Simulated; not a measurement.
# YPt: what a guessed cell relaxes into

The task: take a trial cell of YPt to zero force and stress.

Method: DFT PBE, scalar-relativistic, plane waves, PAW.

## 1. The structure to begin with

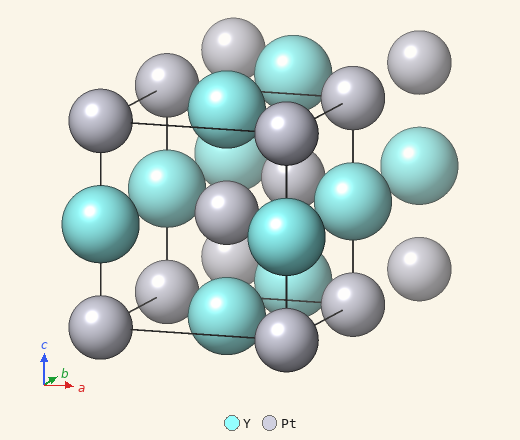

The starting structure, seen slightly off an axis (yttrium teal, platinum light grey). 1×2×1 cells are drawn. Atoms on the faces are drawn again on the opposite ones. The cell drawn here is the conventional one.

Structure file:

```cif
data_structure
_symmetry_space_group_name_H-M 'P 1'
_symmetry_Int_Tables_number 1
_cell_length_a 4.1115
_cell_length_b 4.1115
_cell_length_c 4.1115
_cell_angle_alpha 111.246
_cell_angle_beta 111.246
_cell_angle_gamma 105.976
_cell_volume 53.35
loop_
_atom_site_label
_atom_site_type_symbol
_atom_site_fract_x
_atom_site_fract_y
_atom_site_fract_z
_atom_site_occupancy
Y1 Y 0.50000 0.50000 0.00000 1
Pt1 Pt 0.00000 0.00000 0.00000 1
```

The cell is invented: random cell by space group and Wyckoff sites (I4/mmm, No. 139). Its size is a rough estimate.

## 2. The guess as it stands, on a coarse mesh

The input, input.yaml:

```yaml
crystal:
  lattice:
    - [-2.32146841, 2.32146841, 2.47502597]
    - [2.32146841, -2.32146841, 2.47502597]
    - [2.32146841, 2.32146841, -2.47502597]
  atoms:
    - { symbol: "Y", position: [0.5, 0.5, 0.0] }
    - { symbol: Pt, position: [0.0, 0.0, 0.0] }
basis:
  ecutwfc: 420
kpoints:
  mp_grid: { grid: [6, 6, 6] }
hamiltonian:
  xc: pbe
scf:
  occupations: { method: gaussian, width: 0.1 }
  lower_state_search: "off"
output:
  forces: true
  stress: true
  eigenvalues: true
```

Run with:

```sh
dft run input.yaml --threads 1 --pin off --max-ram 2048MiB --backend cpu --events-out ev --progress --plain --runs-dir out
```

What it wrote, cut to the lines that bear on the results:

```text
Warning: RAYON_NUM_THREADS=1 ignored (pool sized by the plan → 1); use --threads N
[...]
Pseudopotentials: kind: paw
Pseudopotential: Y, paw, valence charge 11, recommended cutoff 420 eV (normal), Y.paw
Pseudopotential: Pt, paw, valence charge 18, recommended cutoff 420 eV (normal), Pt.paw
Functional definition: PBE
[...]
Crystal: 2 atoms, lattice volume = 53.354 Å³
Basis set: ecut = 420 eV, 1033 PW (Γ), exchange–correlation on 60×60×60 points (8 copies of the dense FFT grid, shifted against one another)
Bands: 19, of which v1, the nominal top of the filled ones, is band 15 counted from 1 (14 counted from 0)
Symmetry: 16 space group operations
Space group: I4/mmm (ITA 139), of the structure as read, at distance tolerance 3.8e-5 Å
k-points: 30 of 216
[...]
SCF iter   1: F=—  HF=-16372.676261 eV  |F-HF|=—  |Δ(HF+E_count)|=         —  Δρ=4.63e-3  dr2=1.33e-2  ethr=1.77e-3  ⟨swp⟩=5.4  Hψ=2383  notcnv=0
[...]
SCF iter   7: F=-16372.672686 eV  HF=-16372.672686 eV  |F-HF|=8.18e-9  |Δ(HF+E_count)|=   1.06e-7  Δρ=5.28e-6  dr2=1.84e-8  ethr=3.45e-10  ⟨swp⟩=5.6  Hψ=2030  notcnv=0
[...]
SCF converged after 7 iterations
Free energy (F): -16372.672686 eV
[...]
E sigma→0 (E₀):  -16372.667675 eV
Entropy (-TS):   -0.010023 eV (-5.012 meV/atom)
Fermi energy:    11.726021 eV
[...]
--- Forces (eV/Å), atoms counted from 1 ---
  atom   1  Y     -0.00000000     0.00000000     0.00000000
  atom   2  Pt     0.00000000     0.00000000     0.00000000
[...]
--- Stress (GPa, compression-positive) ---
       -9.963699       0.000000       0.000000
        0.000000      -9.963699       0.000000
        0.000000       0.000000      31.835105
  P = ⅓ Tr σ = 3.9692 GPa (39.692 kbar)
--- Band table (eV; the first three rows and the last of 30) ---
  k-point 0: bands = ["-86.3674", "-40.9607", "-40.4886", "-40.4886", "-30.9783", "-11.0536", "-10.8880", "-10.8880", "5.8043", "7.1606", "7.4974", "7.4974", "8.3142", "9.3409", "14.9410", "15.5654", "16.0766", "16.0766", "17.1753"]
[...]
```

Run time: 1.8 s. Hardware: 1 thread of Intel Xeon Platinum 8259CL at 2.50GHz (Skylake/Cascade Lake), shared host; peak memory 0.39 GiB.

Read-out: pressure 4.0 GPa, largest force 0.00 eV/Å, gap on this mesh none (metal). A cheap, loose relaxation comes first.

## 3. Rough relaxation on the coarse mesh

Edit input.yaml of step 2 so:

```diff
@@ -21 +21,6 @@
   eigenvalues: true
+relax:
+  adjacent_minimum: "off"
+  f_tol: 0.04
+  max_steps: 70
+  cell: { stress_tol: 0.4 }
```

Run with:

```sh
dft run input.yaml --threads 1 --pin off --max-ram 2048MiB --backend cpu --events-out ev --progress --plain --runs-dir out
```

What it wrote:

```text
Warning: RAYON_NUM_THREADS=1 ignored (pool sized by the plan → 1); use --threads N
Engine: dft, x86_64-unknown-linux-gnu
[... 4 set-up lines as earlier in the session ...]
  parameter kappa = 0.804
  parameter beta = 0.06672455060314922
  exchange = pbe_x(kappa = kappa, mu = beta*pi^2/3)
  correlation = pbe_c(beta = beta)
Crystal: 2 atoms, lattice volume = 53.354 Å³
Basis set: ecut = 420 eV, 1033 PW (Γ), exchange–correlation on 60×60×60 points (8 copies of the dense FFT grid, shifted against one another)
Bands: 19, of which v1, the nominal top of the filled ones, is band 15 counted from 1 (14 counted from 0)
[... 2 set-up lines as earlier in the session ...]
k-points: 30 of 216
Non-local potential: Y, projectors of the file, l = 0: 3, l = 1: 2, l = 2: 2, l = 3: 1
Non-local potential: Pt, projectors of the file, l = 0: 3, l = 1: 2, l = 2: 2, l = 3: 1
PAW form: soft (Blöchl's): semilocal exchange-correlation on the pseudo side does not see the compensation charge
PAW one-centre angular grid: Y, 590 points (default); XC on 64 Gauss nodes
PAW one-centre angular grid: Pt, 590 points (default); XC on 64 Gauss nodes
Initial density: superposition of atomic densities (neutral atoms: chi_scale 0, normalization atom), corrected by the library's trained network
Initial wavefunctions: pseudopotential atomic-orbital guess
Functional: x = pbe(κ = 0.804, μ = 0.2195149727645171), c = pbe(β = 0.06672455060314922)
SCF iter   1: F=—  HF=-16372.676261 eV  |F-HF|=—  |Δ(HF+E_count)|=         —  Δρ=4.63e-3  dr2=1.33e-2  ethr=1.77e-3  ⟨swp⟩=5.4  Hψ=2383  notcnv=0
preconditioner: auto → Kerker (q_TF=auto, 2.465 Å⁻¹)  [metal: Δε(μ)=0.062 eV  Ē_g=5.740 eV  σ=0.100 eV  W_gap=0.34  n_scr=12 (ndim 8)  ℏωp=18.3 eV  f_vac=0.000  D(μ)=1.94/eV (n_scr^D=14)]
SCF iter   2: F=—  HF=-16372.674841 eV  |F-HF|=—  |Δ(HF+E_count)|=   1.42e-3  Δρ=3.00e-3  dr2=6.11e-3  ethr=4.57e-5  ⟨swp⟩=1.6  Hψ=855  notcnv=0
SCF iter   3: F=—  HF=-16372.672676 eV  |F-HF|=—  |Δ(HF+E_count)|=   2.16e-3  Δρ=7.10e-4  dr2=3.02e-4  ethr=2.11e-5  ⟨swp⟩=2.4  Hψ=891  notcnv=0
SCF iter   4: F=—  HF=-16372.672684 eV  |F-HF|=—  |Δ(HF+E_count)|=   8.46e-6  Δρ=3.29e-4  dr2=4.05e-5  ethr=1.04e-6  ⟨swp⟩=2.3  Hψ=823  notcnv=0
SCF iter   5: F=—  HF=-16372.672687 eV  |F-HF|=—  |Δ(HF+E_count)|=   2.27e-6  Δρ=9.91e-5  dr2=6.63e-6  ethr=1.40e-7  ⟨swp⟩=2.5  Hψ=864  notcnv=0
SCF iter   6: F=—  HF=-16372.672686 eV  |F-HF|=—  |Δ(HF+E_count)|=   4.72e-7  Δρ=2.08e-5  dr2=2.79e-7  ethr=2.29e-8  ⟨swp⟩=2.1  Hψ=863  notcnv=0
SCF iter   7: F=-16372.672686 eV  HF=-16372.672686 eV  |F-HF|=8.18e-9  |Δ(HF+E_count)|=   1.06e-7  Δρ=5.28e-6  dr2=1.84e-8  ethr=3.45e-10  ⟨swp⟩=5.6  Hψ=2033  notcnv=0
SCF 1 converged in 7 iterations: F = -16372.672686 eV  dr2 = 1.84e-8
relax step   1: F+E_penalty+E_count = -16372.67268624 eV  Δ(F+E_penalty+E_count) = +0.000e0 eV  max|allowed force component| = 6.311e-30 eV/Å  Δτ_max = 0.0000 Å  P = +3.969 GPa  Ω = 53.354 Å³  (7 SCF iters, dr2 threshold 1.00e-7 eV, accepted)
Crystal: 2 atoms, lattice volume = 53.287 Å³
Basis set: ecut = 420 eV, 1041 PW (Γ), exchange–correlation on 60×60×60 points (8 copies of the dense FFT grid, shifted against one another)
Initial density: handed on by an earlier stage of this run
Initial wavefunctions: those handed on with the density
iter 1 solved again at ethr=7.52e-5 eV; its pass at ethr=3.10e-3 eV (dr2=2.18e-2 eV) is discarded
SCF iter   1: F=—  HF=-16373.215214 eV  |F-HF|=—  |Δ(HF+E_count)|=         —  Δρ=5.66e-3  dr2=2.21e-2  ethr=7.52e-5  ⟨swp⟩=1.0  Hψ=3461  notcnv=0
preconditioner: auto → Kerker (q_TF=auto, 2.465 Å⁻¹)  [metal: Δε(μ)=0.028 eV  Ē_g=5.495 eV  σ=0.100 eV  W_gap=0.16  n_scr=14 (ndim 8)  ℏωp=18.3 eV  f_vac=0.000  D(μ)=2.14/eV (n_scr^D=14)]
SCF iter   2: F=—  HF=-16373.211052 eV  |F-HF|=—  |Δ(HF+E_count)|=   4.16e-3  Δρ=3.53e-3  dr2=9.28e-3  ethr=7.52e-5  ⟨swp⟩=1.0  Hψ=570  notcnv=0
SCF iter   3: F=—  HF=-16373.208057 eV  |F-HF|=—  |Δ(HF+E_count)|=   2.99e-3  Δρ=1.08e-3  dr2=1.10e-3  ethr=3.20e-5  ⟨swp⟩=2.5  Hψ=847  notcnv=0
SCF iter   4: F=—  HF=-16373.207831 eV  |F-HF|=—  |Δ(HF+E_count)|=   2.26e-4  Δρ=3.49e-4  dr2=5.45e-5  ethr=3.78e-6  ⟨swp⟩=2.0  Hψ=758  notcnv=0
SCF iter   5: F=—  HF=-16373.207839 eV  |F-HF|=—  |Δ(HF+E_count)|=   8.21e-6  Δρ=9.05e-5  dr2=6.07e-6  ethr=1.88e-7  ⟨swp⟩=2.8  Hψ=984  notcnv=0
SCF iter   6: F=—  HF=-16373.207840 eV  |F-HF|=—  |Δ(HF+E_count)|=   1.29e-6  Δρ=2.39e-5  dr2=3.40e-7  ethr=2.09e-8  ⟨swp⟩=2.2  Hψ=759  notcnv=0
SCF iter   7: F=-16373.207840 eV  HF=-16373.207840 eV  |F-HF|=6.84e-9  |Δ(HF+E_count)|=   1.34e-7  Δρ=5.32e-6  dr2=1.25e-8  ethr=6.90e-10  ⟨swp⟩=4.5  Hψ=1922  notcnv=0
SCF 2 converged in 7 iterations: F = -16373.207840 eV  dr2 = 1.25e-8
relax step   2: F+E_penalty+E_count = -16373.20784049 eV  Δ(F+E_penalty+E_count) = -5.352e-1 eV  max|allowed force component| = 4.930e-30 eV/Å  Δτ_max = 0.0000 Å  P = -1.584 GPa  Ω = 53.287 Å³  energy of the carried Pulay correction = -5.996e-5 eV  (7 SCF iters, dr2 threshold 2.00e-7 eV, accepted)
Crystal: 2 atoms, lattice volume = 49.530 Å³
Basis set: ecut = 420 eV, 969 PW (Γ), exchange–correlation on 60×60×60 points (8 copies of the dense FFT grid, shifted against one another)
iter 1 solved again at ethr=4.64e-4 eV; its pass at ethr=3.10e-3 eV (dr2=1.35e-1 eV) is discarded
SCF iter   1: F=—  HF=-16373.649110 eV  |F-HF|=—  |Δ(HF+E_count)|=         —  Δρ=1.23e-2  dr2=1.35e-1  ethr=4.64e-4  ⟨swp⟩=1.0  Hψ=3417  notcnv=0
preconditioner: auto → Kerker (q_TF=auto, 2.495 Å⁻¹)  [metal: Δε(μ)=0.035 eV  Ē_g=11.833 eV  σ=0.100 eV  W_gap=0.19  n_scr=14 (ndim 8)  ℏωp=23.0 eV  f_vac=0.000  D(μ)=1.75/eV (n_scr^D=14)]
SCF iter   2: F=—  HF=-16373.624098 eV  |F-HF|=—  |Δ(HF+E_count)|=   2.50e-2  Δρ=4.22e-3  dr2=8.61e-3  ethr=4.64e-4  ⟨swp⟩=2.1  Hψ=822  notcnv=0
SCF iter   3: F=—  HF=-16373.622561 eV  |F-HF|=—  |Δ(HF+E_count)|=   1.54e-3  Δρ=2.33e-3  dr2=3.03e-3  ethr=2.97e-5  ⟨swp⟩=1.0  Hψ=602  notcnv=0
SCF iter   4: F=—  HF=-16373.621703 eV  |F-HF|=—  |Δ(HF+E_count)|=   8.58e-4  Δρ=3.63e-4  dr2=7.76e-5  ethr=1.04e-5  ⟨swp⟩=2.6  Hψ=936  notcnv=0
SCF iter   5: F=—  HF=-16373.621696 eV  |F-HF|=—  |Δ(HF+E_count)|=   6.86e-6  Δρ=1.02e-4  dr2=4.46e-6  ethr=2.68e-7  ⟨swp⟩=2.8  Hψ=892  notcnv=0
SCF iter   6: F=—  HF=-16373.621696 eV  |F-HF|=—  |Δ(HF+E_count)|=   4.09e-7  Δρ=3.39e-5  dr2=6.95e-7  ethr=1.54e-8  ⟨swp⟩=2.0  Hψ=963  notcnv=0
SCF iter   7: F=-16373.621696 eV  HF=-16373.621696 eV  |F-HF|=1.08e-9  |Δ(HF+E_count)|=   3.64e-8  Δρ=6.29e-6  dr2=2.24e-8  ethr=6.90e-10  ⟨swp⟩=4.8  Hψ=2083  notcnv=0
SCF 3 converged in 7 iterations: F = -16373.621696 eV  dr2 = 2.24e-8
relax step   3: F+E_penalty+E_count = -16373.62169610 eV  Δ(F+E_penalty+E_count) = -4.139e-1 eV  max|allowed force component| = 1.578e-30 eV/Å  Δτ_max = 0.0000 Å  P = -0.153 GPa  Ω = 49.530 Å³  energy of the carried Pulay correction = +4.546e-4 eV  (7 SCF iters, dr2 threshold 2.00e-7 eV, accepted)
[... 11 lines left out ...]
relax step   4: F+E_penalty+E_count = -16373.81126903 eV  Δ(F+E_penalty+E_count) = -1.896e-1 eV  max|allowed force component| = 1.381e-30 eV/Å  Δτ_max = 0.0000 Å  P = +3.837 GPa  Ω = 46.195 Å³  energy of the carried Pulay correction = +9.310e-4 eV  (6 SCF iters, dr2 threshold 2.00e-7 eV, accepted)
[... 11 lines left out ...]
relax step   5: F+E_penalty+E_count = -16373.84180214 eV  Δ(F+E_penalty+E_count) = -3.053e-2 eV  max|allowed force component| = 3.057e-30 eV/Å  Δτ_max = 0.0000 Å  P = -1.198 GPa  Ω = 48.532 Å³  energy of the carried Pulay correction = +4.908e-4 eV  (6 SCF iters, dr2 threshold 2.00e-7 eV, accepted)
[... 9 lines left out ...]
relax step   6: F+E_penalty+E_count = -16373.84434505 eV  Δ(F+E_penalty+E_count) = -2.543e-3 eV  max|allowed force component| = 6.311e-30 eV/Å  Δτ_max = 0.0000 Å  P = -0.095 GPa  Ω = 47.938 Å³  energy of the carried Pulay correction = +5.937e-4 eV  (5 SCF iters, dr2 threshold 2.00e-7 eV, accepted)
[... 9 lines left out ...]
relax step   7: F+E_penalty+E_count = -16373.84780039 eV  Δ(F+E_penalty+E_count) = -3.455e-3 eV  max|allowed force component| = 1.262e-29 eV/Å  Δτ_max = 0.0000 Å  P = +0.086 GPa  Ω = 47.938 Å³  stress off target by 4.59e-1 GPa  SCF on the basis re-selected at this cell (its energy is not comparable with the rows above)  (5 SCF iters)
[... 9 lines left out ...]
relax step   8: F+E_penalty+E_count = -16373.84810178 eV  Δ(F+E_penalty+E_count) = -3.014e-4 eV  max|allowed force component| = 6.163e-30 eV/Å  Δτ_max = 0.0000 Å  P = +0.007 GPa  Ω = 47.978 Å³  energy of the carried Pulay correction = -6.114e-6 eV  (4 SCF iters, dr2 threshold 2.00e-7 eV, accepted)
iter 1 solved again at ethr=6.92e-8 eV; its pass at ethr=3.10e-3 eV (dr2=2.01e-5 eV) is discarded
SCF iter   1: F=—  HF=-16373.848109 eV  |F-HF|=—  |Δ(HF+E_count)|=         —  Δρ=2.03e-5  dr2=2.43e-8  ethr=6.92e-8  ⟨swp⟩=3.0  Hψ=3846  notcnv=0
preconditioner: auto → Kerker (q_TF=auto, 2.509 Å⁻¹)  [metal: Δε(μ)=0.093 eV  Ē_g=11.936 eV  σ=0.100 eV  W_gap=0.46  n_scr=14 (ndim 8)  ℏωp=23.4 eV  f_vac=0.000  D(μ)=2.36/eV (n_scr^D=14)]
SCF iter   2: F=—  HF=-16373.848112 eV  |F-HF|=—  |Δ(HF+E_count)|=   2.71e-6  Δρ=1.07e-5  dr2=1.01e-8  ethr=8.36e-11  ⟨swp⟩=2.2  Hψ=928  notcnv=0
SCF iter   3: F=—  HF=-16373.848112 eV  |F-HF|=—  |Δ(HF+E_count)|=   3.06e-7  Δρ=1.82e-6  dr2=1.57e-9  ethr=3.49e-11  ⟨swp⟩=2.2  Hψ=796  notcnv=0
SCF iter   4: F=-16373.848112 eV  HF=-16373.848112 eV  |F-HF|=5.10e-9  |Δ(HF+E_count)|=   2.73e-9  Δρ=1.32e-6  dr2=1.07e-10  ethr=4.41e-12  ⟨swp⟩=4.1  Hψ=1733  notcnv=0
SCF 9 converged in 4 iterations: F = -16373.848112 eV  dr2 = 1.07e-10
relax step   9: F+E_penalty+E_count = -16373.84811181 eV  Δ(F+E_penalty+E_count) = -1.003e-5 eV  max|allowed force component| = 4.733e-30 eV/Å  Δτ_max = 0.0000 Å  P = +0.006 GPa  Ω = 47.978 Å³  stress off target by 1.77e-1 GPa  SCF on the basis re-selected at this cell (its energy is not comparable with the rows above)  (4 SCF iters)
basis re-selected at this cell: Δ(F+E_penalty+E_count) = -1.003e-5 eV, ΔP = -0.000 GPa vs the last step (what re-selecting the basis moved, of the pressure what is left beyond the Pulay correction that the steps carried, after the strain that the cell walked since its last selection, with what the two solves' SCF thresholds leave and, on support functions, any second-order correction that the steps lacked; it is no measure of the basis error at this ecutwfc). This SCF's stress stands 1.77e-1 GPa from its target on what of the cell is left free (relax.cell.stress_tol is 4.00e-1 GPa) and its largest allowed force component is 4.73e-30 eV/Å (relax.f_tol is 4.00e-2 eV/Å): within both
SCF converged after 4 iterations
Free energy (F): -16373.848112 eV
Harris-Foulkes:  -16373.848112 eV  (|F-HF|=5.10e-9)
Internal energy: -16373.836288 eV  (E = F + TS)
E sigma→0 (E₀):  -16373.842200 eV
Entropy (-TS):   -0.011824 eV (-5.912 meV/atom)
Fermi energy:    13.450276 eV
--- Per-component energies (eV) ---
  E_band       = -378.621336
  E_kinetic    = 946.379048
  E_local      = -2809.582588  (includes V_loc(G=0)·N_el)
  E_nonlocal   = 250.345586
  E_hartree    = 1041.562289
  E_xc         = -436.450348
  E_vxc        = -503.497552  (∫ρ·V_xc dr)
  E_paw        = -12280.781445  (= ΣΔE_a)
  E_vpaw       = -345.390966  (= ΣTr[D̂ρ^β])
  E_aug_tail   = 0.000210  (compensation charges beyond the density's cutoff)
  E_ewald      = -3085.309041
  E_smearing   = -0.011824  (= −TS)
  E_closure    = 0.000000  (closes the sum)
  Σ components = -16373.848112   (vs F -16373.848112, Δ=0.00e0)
--- Forces (eV/Å), atoms counted from 1 ---
  atom   1  Y      0.00000000     0.00000000    -0.00000000
  atom   2  Pt     0.00000000    -0.00000000    -0.00000000
  max |Σ_I F_I| component: 4.42e-29 eV/Å
--- Stress (GPa, compression-positive) ---
       -0.079310      -0.000000      -0.000000
       -0.000000      -0.079310       0.000000
       -0.000000       0.000000       0.177300
  P = ⅓ Tr σ = 0.0062 GPa (0.062 kbar)
--- Band table (eV; the first three rows and the last of 30) ---
  k-point 0: bands = ["-84.5619", "-38.8183", "-38.8117", "-38.8117", "-29.0630", "-9.0047", "-9.0007", "-9.0007", "7.0695", "9.5830", "9.5973", "9.8798", "9.8798", "9.9076", "17.1916", "17.2003", "17.2003", "19.1265", "19.1669"]
  k-point 1: bands = ["-84.5619", "-38.8187", "-38.8128", "-38.8121", "-29.0576", "-9.0637", "-9.0207", "-9.0164", "7.6896", "9.6611", "9.6912", "10.0840", "10.2523", "10.2762", "15.9628", "16.5733", "16.5868", "16.8921", "19.2071"]
  k-point 2: bands = ["-84.5619", "-38.8195", "-38.8146", "-38.8128", "-29.0496", "-9.1401", "-9.0513", "-9.0463", "8.8296", "9.2601", "9.9096", "10.8034", "10.9483", "10.9592", "13.4689", "16.3124", "16.3228", "16.6008", "19.3532"]
  k-point 29: bands = ["-84.5619", "-38.8219", "-38.8132", "-38.8132", "-29.0468", "-9.1590", "-9.0624", "-9.0624", "9.0897", "9.4186", "10.0448", "10.3830", "11.2080", "11.2080", "13.5148", "16.5095", "17.6185", "17.6185", "17.8198"]
--- Relaxed structure (7 steps of the walk, 7 accepted, 2 SCFs on fresh bases) ---
  F+E_penalty+E_count = -16373.84811181 eV   max|allowed force component| = 4.733e-30 eV/Å   (the final SCF, on the basis selected at the relaxed cell)
  cell:  # Å, volume = 47.9782 Å³
    - [-2.041665368023783, 2.041665368023783, 2.8774940278840733]
    - [2.041665368023783, -2.041665368023783, 2.8774940278840733]
    - [2.041665368023783, 2.041665368023783, -2.8774940278840733]
  atoms:
    - { symbol: Y, position: [0.5, 0.5, -5.0364542502069294e-36] }
    - { symbol: Pt, position: [-3.9515193445996173e-36, 3.988175781768036e-36, 7.939695126367653e-36] }
```

Wall time 16 s (1 thread of Intel Xeon Platinum 8259CL at 2.50GHz (Skylake/Cascade Lake), shared host); peak memory 0.41 GiB.

Relaxation path:

| step | E - E(step 1) (eV/cell) | largest force component (eV/Å) | pressure (GPa) | volume (Å³) |
| --- | --- | --- | --- | --- |
| 1 | 0.0000 | 0.0000 | 3.97 | 53.35 |
| 2 | -0.5352 | 0.0000 | -1.58 | 53.29 |
| 3 | -0.9490 | 0.0000 | -0.15 | 49.53 |
| 4 | -1.1386 | 0.0000 | 3.84 | 46.20 |
| 5 | -1.1691 | 0.0000 | -1.20 | 48.53 |
| 6 | -1.1717 | 0.0000 | -0.09 | 47.94 |
| 7 | -1.1751 | 0.0000 | 0.09 | 47.94 |
| 8 | -1.1754 | 0.0000 | 0.01 | 47.98 |
| 9 | -1.1754 | 0.0000 | 0.01 | 47.98 |

Step 1 is the start. Steps 7, 9 each repeat the geometry before them on a plane-wave basis chosen anew, so the energy can jump there without any move.

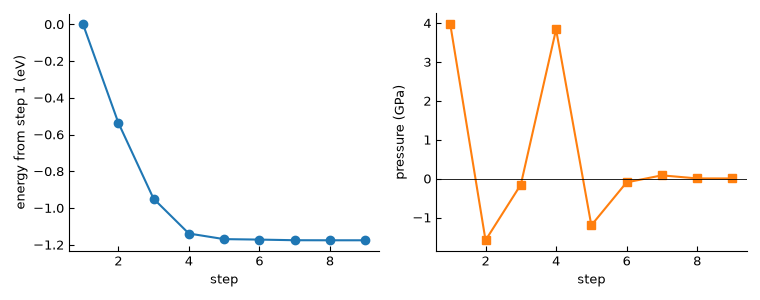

Energy and pressure along the relaxation.

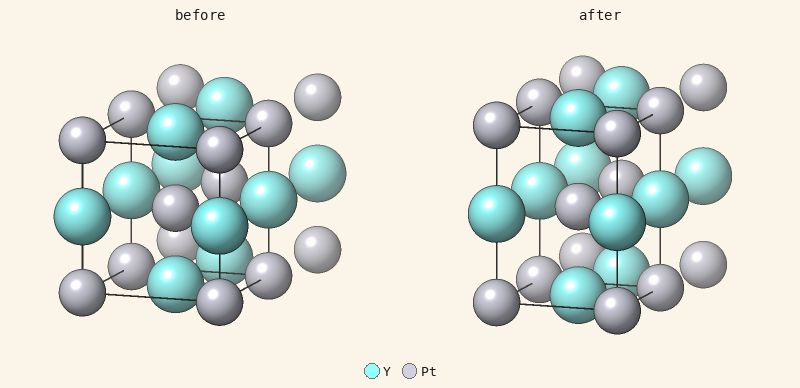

Before and after, at one scale.

Lengths and angles in the start's conventional setting:

|  | before | after | change |
| --- | --- | --- | --- |
| a (Å) | 4.643 | 4.083 | -12.1 % |
| b (Å) | 4.643 | 4.083 | -12.1 % |
| c (Å) | 4.950 | 5.755 | +16.3 % |
| volume (Å³/atom) | 26.68 | 23.99 | -10.1 % |
| shortest distance (Å) | 2.475 | 2.877 | +16.3 % |
| space group (0.01 Å) | I4/mmm | I4/mmm | same |

Forces and stress were held to the start's 16 operations: a distortion of lower symmetry was not tested.

[end of part 1 of 2]
